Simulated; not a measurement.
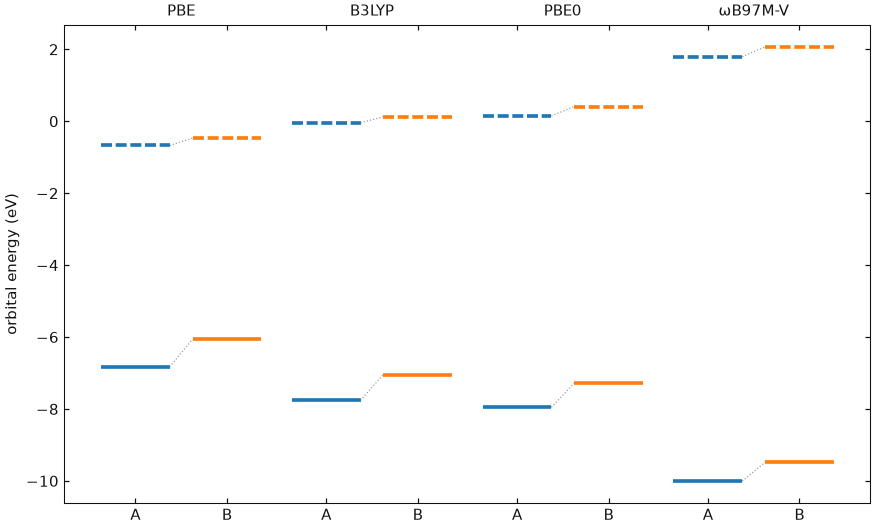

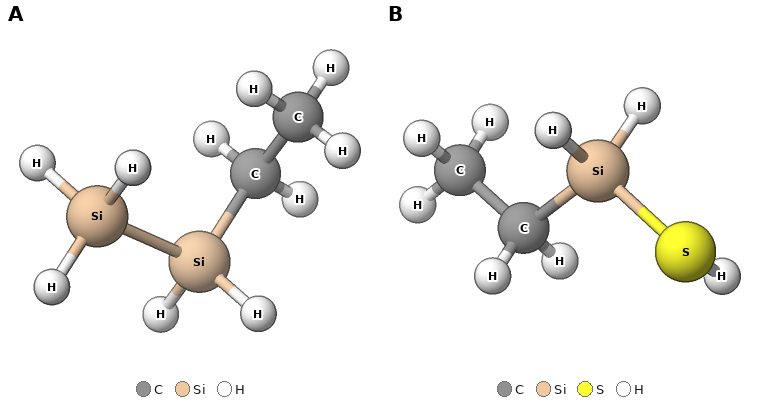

One change: A, C₂H₁₀Si₂ (SMILES CC[SiH2][SiH3]), becomes B, C₂H₈SSi (SMILES CC[SiH2]S). SiH₃ on Si is replaced by SH. HOMO (solid) and LUMO (dashed) computed in def2-TZVPP at PBE0-D4/def2-TZVP geometries, both minima by their frequencies, gas phase. Empty levels above zero depend strongly on the basis.

Question: What does the change do to HOMO and LUMO?

Answer: PBE: the HOMO rises by 0.77 eV, the LUMO rises by 0.21 eV, and the separation goes from 6.16 to 5.60 eV. B3LYP: the HOMO rises by 0.72 eV, the LUMO rises by 0.17 eV, and the separation goes from 7.72 to 7.17 eV. PBE0: the HOMO rises by 0.67 eV, the LUMO rises by 0.26 eV, and the separation goes from 8.10 to 7.69 eV. ωB97M-V: the HOMO rises by 0.52 eV, the LUMO rises by 0.28 eV, and the separation goes from 11.80 to 11.55 eV.

Question: Do the functionals agree on the effect?

Answer: They agree on the direction for both levels; the HOMO shift lies between 0.52 and 0.77 eV and the LUMO shift between 0.17 and 0.28 eV, while the separations themselves differ by up to 6.0 eV between functionals.

Caveats: one conformer of each flexible molecule.
